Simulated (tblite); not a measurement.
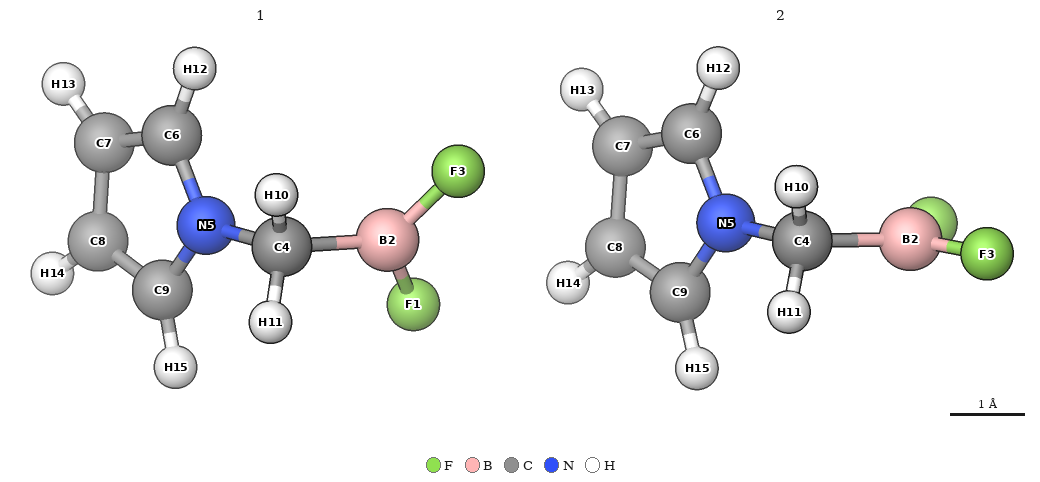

Two geometries of C5H6BF2N, drawn at one scale. One is the start of a relaxation, the other its converged end. A ball-and-stick model, seen at a tilt.

Method: tblite, GFN2-xTB geometry optimisation, gas phase. 

Which geometry has the lower energy?

Answer. Structure 2 is the relaxed one. F3 moves most after the best rigid fit: 1.17 Å. Largest moves by element: F 1.17 Å, H 0.17 Å, C 0.10 Å, N 0.05 Å, B 0.04 Å. Near-neighbour distances that change, for instance: F1–B2 1.451 → 1.310 Å, B2–F3 1.438 → 1.316 Å, C4–H11 1.120 → 1.097 Å, C7–C8 1.386 → 1.407 Å. Bond angles that change, for instance: F1–B2–F3 119.7° → 114.6°, B2–C4–N5 110.5° → 115.0°, C8–C9–H15 126.0° → 130.3°. Groups turn about B2–C4 by about 60°. The energy falls by 16.7 kcal/mol in 92 geometry steps.

Time and hardware: the GFN2-xTB geometry optimisation behind this (15 atoms in its input) took 0.94 s of wall time on one thread of Arm Neoverse N1, with a peak memory of 0.18 GiB. The host was shared with other jobs.
